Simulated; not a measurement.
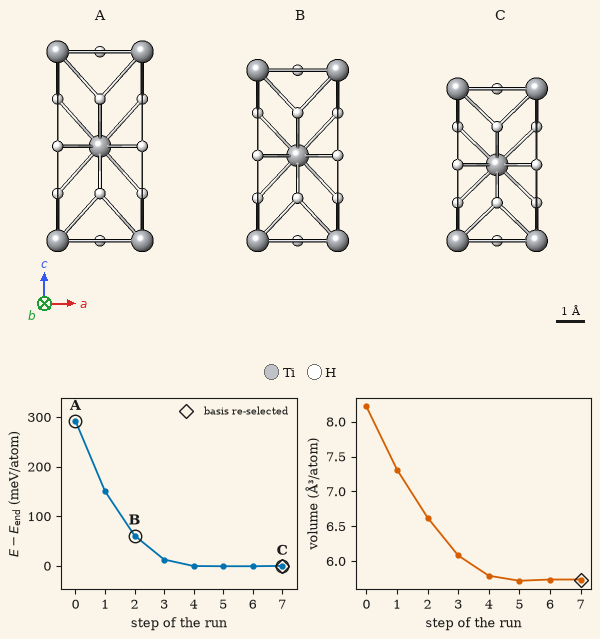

Frames of a relaxation of a crystal of TiH3 (built on the TiAl3 (D0_22)_139 type) (coarse preliminary run), marked on the history of the run. Style: ball-and-stick. Shown: the conventional cell (2 times the calculation's cell), along the b axis. Lengths and directions refer to the drawn axes.

Case: TiAl3 (D0_22) type (I4/mmm, No. 139).

Level of theory: DFT r2SCAN, scalar-relativistic, plane waves, PAW. Set-up: plane-wave cutoff 500 eV; k-point mesh 8 × 8 × 8; occupations gaussian; smearing width 0.1 eV; no spin polarisation; cell and atoms relaxed; force threshold 0.04 eV/Å; at most 70 steps.

Q: Describe the path.

A: The atoms keep their places relative to the cell (all moves are under 0.005 Å). Cell: a = b 3.088 → 2.877 Å (−6.8 %), c 6.897 → 5.546 Å (−19.6 %). Volume −30.2 %. Near-neighbour distances that change, for instance: H–Ti 2.314 → 1.998 Å, Ti–Ti 3.088 → 2.877 Å, H–Ti 2.183 → 2.034 Å. Bond angles that change, for instance: Ti–H–Ti 83.7° → 92.1°, Ti–H–Ti 123.7° → 118.8°. The space group stays I4/mmm (No. 139). The energy falls by 292 meV per atom in 6 accepted moves (7 points after the start). All forces vanish by symmetry, so only the cell relaxes. The pressure goes from −26.01 to −0.07 GPa. At 1 point the geometry stayed and the basis and grid were re-selected for the new cell (energy shift of 0.7 meV per atom at most each time). Cost: 36 s on 1 thread of Arm Neoverse V1, on a shared host, peak memory 0.44 GiB. Energy changes below include the shifts from bases selected anew. From step 0 to 2: volume −19.4 %, energy −231 meV per atom. From step 2 to 7: volume −13.4 %, energy −61.2 meV per atom.

```tsv
step	E − E(0), meV/atom	pressure, GPa	volume, Å³/atom	note
0	0.00	-26.01	8.219	
1	-141.66	-21.14	7.315	
2	-231.05	-14.51	6.625	
3	-279.36	-6.45	6.082	
4	-292.52	-1.56	5.791	
5	-292.89	0.50	5.719	
6	-292.91	0.01	5.737	
7	-292.26	-0.07	5.737	same geometry, new basis
```
